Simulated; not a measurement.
# C5H15GeN (SMILES CC[N]([GeH3])C(C)C): what the fields show

The calculation's input:

```
crystal:
  periodic: [false, false, false]
  atoms:
    - {symbol: C, position_ang: [0.102647, -2.497045, 0.342006]}
    - {symbol: C, position_ang: [-0.818878, -1.351086, -0.039015]}
    - {symbol: N, position_ang: [-0.293561, -0.042561, 0.331424]}
    - {symbol: Ge, position_ang: [-0.967169, 0.646791, 1.898522]}
    - {symbol: C, position_ang: [0.071838, 0.810728, -0.790592]}
    - {symbol: C, position_ang: [1.231660, 0.212130, -1.577960]}
    - {symbol: C, position_ang: [0.436760, 2.211413, -0.334716]}
    - {symbol: H, position_ang: [1.078695, -2.387947, -0.134568]}
    - {symbol: H, position_ang: [-0.324693, -3.459437, 0.045240]}
    - {symbol: H, position_ang: [0.261652, -2.515608, 1.422911]}
    - {symbol: H, position_ang: [-1.004139, -1.365918, -1.119681]}
    - {symbol: H, position_ang: [-1.802470, -1.523540, 0.418889]}
    - {symbol: H, position_ang: [-2.281154, 1.444409, 1.693950]}
    - {symbol: H, position_ang: [-1.263611, -0.582082, 2.773557]}
    - {symbol: H, position_ang: [0.059348, 1.554188, 2.592291]}
    - {symbol: H, position_ang: [-0.787864, 0.900640, -1.480111]}
    - {symbol: H, position_ang: [1.000177, -0.788578, -1.946831]}
    - {symbol: H, position_ang: [1.468383, 0.836313, -2.443644]}
    - {symbol: H, position_ang: [2.118820, 0.143164, -0.942800]}
    - {symbol: H, position_ang: [-0.396100, 2.713034, 0.166281]}
    - {symbol: H, position_ang: [1.288926, 2.187837, 0.349559]}
    - {symbol: H, position_ang: [0.711430, 2.823054, -1.196115]}
basis:
  gaussian: {orbitals: def2-TZVPP}
hamiltonian: {xc: pbe0, dispersion: d4}
output: {orbitals: {seedname: orbitals}}
```

Command:

```sh
dft run in.yaml --threads 4 --pin off --events-out ev --progress --plain --max-ram 41984MiB --backend cuda --devices 0, --max-vram 37GiB
```

Geometry: PBE0-D4/def2-TZVP.

All numbers below come from RKS PBE0-D4/def2-TZVPP.

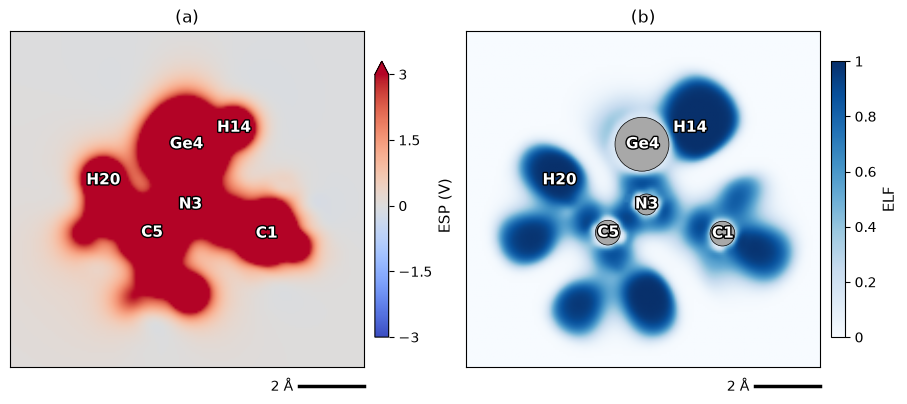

Figure 1. (a) electrostatic potential; (b) ELF on the plane of atoms Ge4, N3 and C5. Grey discs cover the atomic cores in the ELF map.

Read the bonding off the picture.

- Atoms in the plane: C, N, Ge and H.
- C–N (1.46 Å): the ELF peaks at about 0.90 between the atoms; localised, covalent bonding.
- Ge–N (1.84 Å): the ELF peaks at about 0.90 in the valence shell of N, 0.6 Å from its nucleus, and is about 0.45 at the midpoint.
- Ge–H (1.54 Å): the ELF climbs to about 1 towards the hydrogen.
- The potential has no marked negative region in this plane.

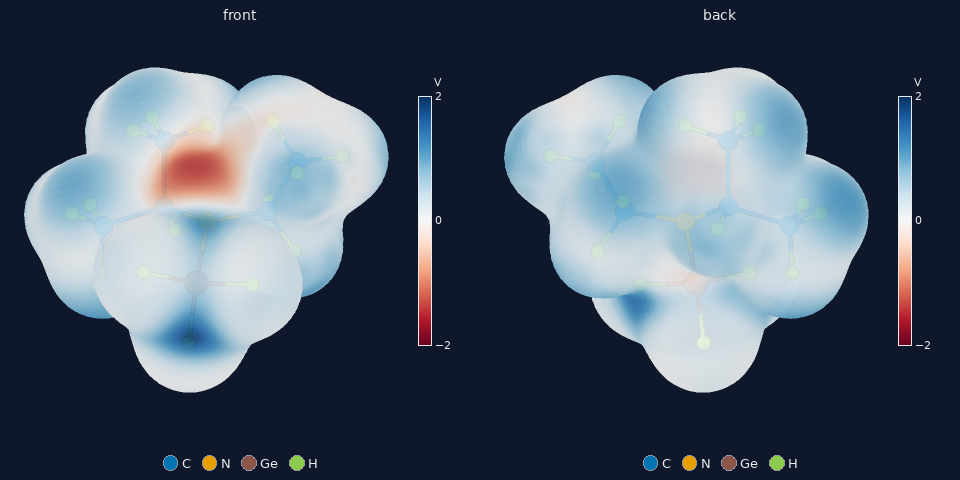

Figure 2. The molecular electrostatic potential painted on the density surface at 0.004 e/bohr³, seen from the front and from behind; red is negative and blue positive.

Where is the surface potential most negative and most positive?

The most negative region (about −1.3 V, or −30 kcal/mol for a unit charge) lies over N3, the most positive (about +1.5 V, or +35 kcal/mol for a unit charge) over Ge4. N3 is a likely acceptor of a hydrogen bond.

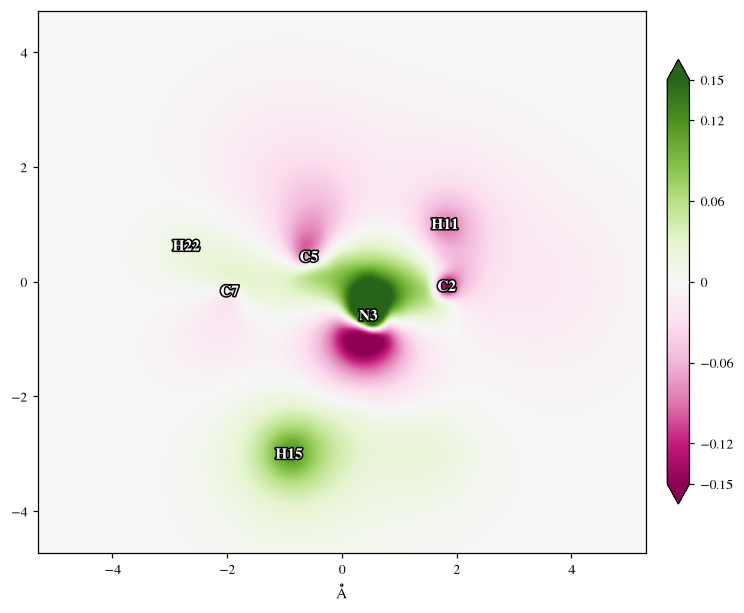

Figure 3. The HOMO on the plane of atoms C2, N3 and C5 (values in Å⁻³ᐟ²; the overall sign is arbitrary).

Where does this orbital lie, and at what energy?

Its weight (Hirshfeld) is mainly on N3 (about 50 %), Ge4 (about 10 %), C5 (about 5 %) and C2 (about 5 %). Its energy is −6.05 eV.

The PBE0-D4/def2-TZVPP single point behind this (22 atoms in its input) took 3.6 s on one NVIDIA H100 GPU, with 4 threads of AMD EPYC 7R13. The host and GPU were shared, so the time is rough. The program was a development build.
